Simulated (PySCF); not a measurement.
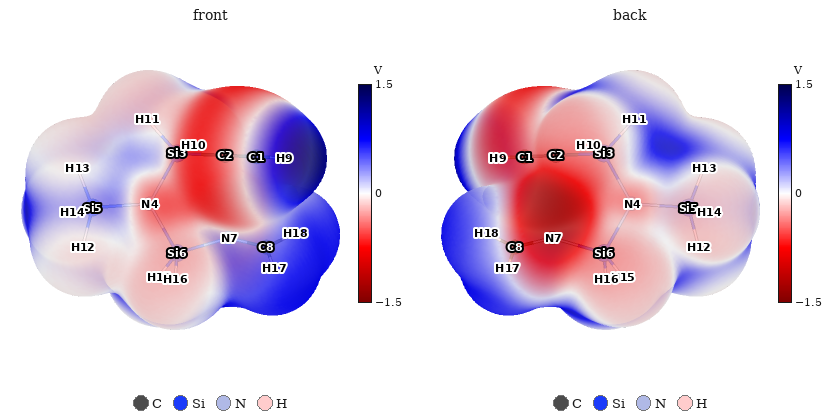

Figure. C3H10N2Si3 (SMILES C#C[SiH2]N([SiH3])[SiH2]N=C). The molecular electrostatic potential painted on the density surface at 0.001 e/bohr³, seen from the front and from behind; red is negative and blue positive.

Geometry: GFN2-xTB.

Theory: PySCF 2.14.0, PBE0/pcSseg-1, SCF density, gas phase, non-relativistic.

```csv
atom,x (Å),y (Å),z (Å)
C,-0.7904,2.6697,1.4294
C,-1.0387,1.8289,0.6071
Si,-1.4133,0.5322,-0.6641
N,-0.5245,-0.9211,-0.2661
Si,-1.2495,-2.5006,-0.2641
Si,1.2022,-0.8731,-0.0533
N,1.6781,0.7098,-0.5430
C,2.3112,1.6100,0.0382
H,-0.5755,3.4080,2.1488
H,-1.0422,1.0328,-1.9900
H,-2.8391,0.2038,-0.5755
H,-0.6056,-3.2978,0.7798
H,-2.6743,-2.3365,0.0131
H,-1.0455,-3.1458,-1.5657
H,1.8884,-1.7384,-1.0134
H,1.5005,-1.2608,1.3306
H,2.7136,1.5350,1.0528
H,2.4960,2.5503,-0.4762
```

Where is the surface potential most negative and most positive?

Answer. The most negative region (about −1.3 V, or −30 kcal/mol for a unit charge) lies over N7, the most positive (about +1.3 V, or +30 kcal/mol for a unit charge) over H9. N7 is a likely acceptor of a hydrogen bond.

What dipole moment does the calculation give?

Answer. Its dipole moment is 1.89 D.

The PBE0/pcSseg-1 NMR shielding run behind this (18 atoms in its input) took 88 s of wall time on one thread of Arm Neoverse N1, with a peak memory of 0.94 GiB. The host was shared with other jobs.
